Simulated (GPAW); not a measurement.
# Where the electrons go in CaTiO₃

CaTiO₃, cubic, space group Pm3̄m (No. 221), with a = 3.889 Å. Plotted is the PBE density from GPAW (a 550 eV cutoff and 5 × 5 × 5 k-points) minus the superposed densities of free spherical atoms, in a plane that holds the shortest Ti–O distance. The cell and the atoms were relaxed with PBE first. Red marks more electrons than in the free atoms, blue fewer; grey discs hide the 0.65 Å about each nucleus in or near the plane.

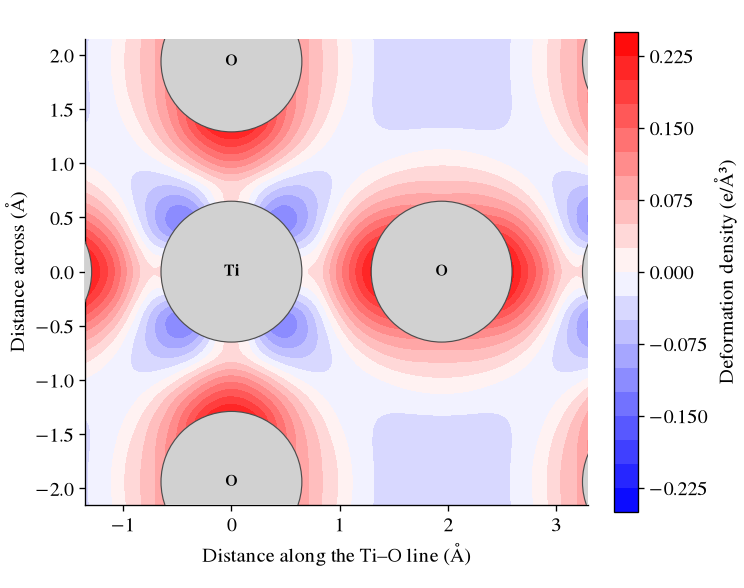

Ti and O are 1.94 Å apart. Halfway between them the deformation density is 0.111 e/Å³. Counted over the region closer to an atom than to any other, the charges are O −0.28 e, Ca +0.37 e and Ti +0.47 e (positive where electrons were lost). Charges counted in this way are much smaller than oxidation numbers.

Values given without a source come from calculations.

Measured cost: 7.4 s on 4 MPI ranks of Arm Neoverse V2, shared host (GPAW, SCF and density, PBE, CaTiO3, 5 atoms, k-mesh 5×5×5, cutoff 550 eV).
